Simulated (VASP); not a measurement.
# CaSe (slab): what the fields show

The calculation's input:

```
SYSTEM = CaSe
PREC     = Accurate       ! precision mode
ENCUT    = 230            ! plane-wave cutoff, eV
EDIFF    = 1E-6           ! SCF threshold, eV
ISMEAR   = 0              ! smearing method
SIGMA    = 0.03           ! smearing width, eV
LREAL    = .False.        ! projectors in reciprocal space
LASPH    = .True.         ! aspherical terms in the spheres
NELM     = 60             ! most SCF steps
ALGO     = Fast           ! electronic algorithm
ISIF     = 2              ! what is computed and relaxed
LWAVE    = .False.        ! write WAVECAR
LCHARG   = .True.         ! write CHGCAR
LDIPOL   = .True.       
IDIPOL   = 3            
DIPOL    = 0.5 0.5 0.500
GGA      = PE             ! functional
LVHAR    = .True.       
LVACPOTAV= .True.       
KPAR     = 2
```

Launched as:

```sh
cat potpaw_PBE.64/Ca_sv/POTCAR potpaw_PBE.64/Se/POTCAR > POTCAR
mpirun -np 2 vasp_std > vasp.out
```

These are results of Kohn-Sham DFT of a periodic cell, PBE, VASP PAW PBE potentials, recommended in VASP 6.6.1, not measurements.

Core electrons are frozen (PAW), and the valence fields are smoothed inside the atomic spheres.

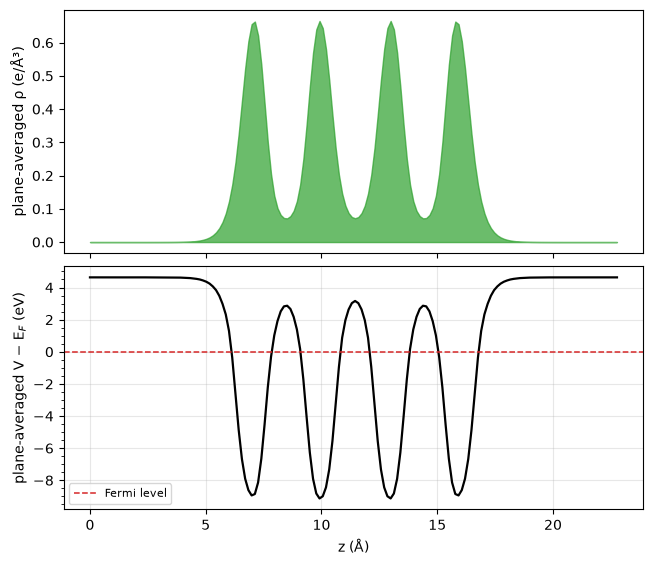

Figure 1. Plane average of the electrostatic potential (local pseudopotential plus Hartree) felt by an electron and of the valence charge density (pseudo) across the slab.

How far above the Fermi level of the calculation is the vacuum level?

4.6 eV. The slab has a gap, so the Fermi level lies inside it and this isn't a work function in the metallic sense.

How thick is the slab, and how wide the vacuum?

The outermost nuclei are 9.1 Å apart, in 4 atomic planes; the vacuum between periodic images is 13.8 Å wide.

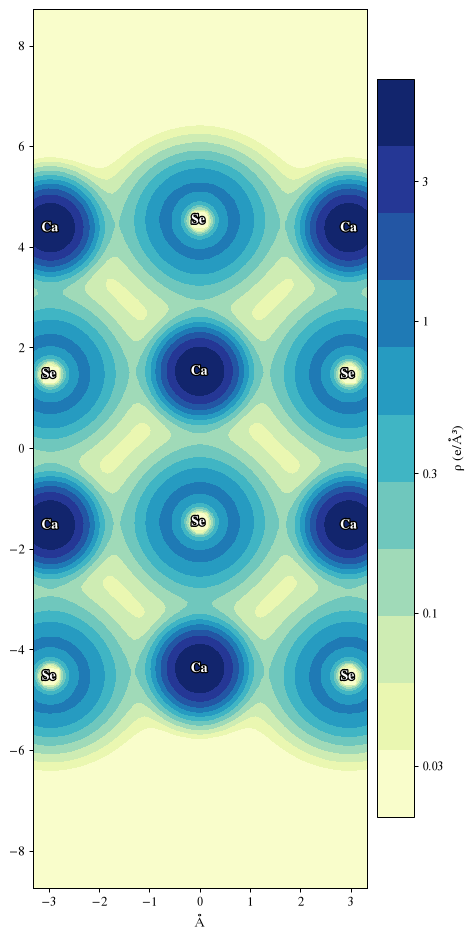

Figure 2. Valence charge density (pseudo) on the (110) plane of the calculation cell, a cut from vacuum to vacuum.

What do the fields say about this system?

- The plane passes through Ca and Se nuclei.
- Ca–Se (2.91 Å): ρ is about 0.21 e/Å³ halfway, with its minimum of 0.18 e/Å³ about 1.3 Å from Ca.
- Ca–Se (2.97 Å): ρ is about 0.18 e/Å³ halfway, with its minimum of 0.16 e/Å³ about 1.3 Å from Ca.
- The density dies away to nearly zero in the vacuum.

The VASP run behind this took 40 s on 2 MPI ranks of Intel Xeon 6975P-C (Granite Rapids). The host was shared with other jobs, which can slow a run.
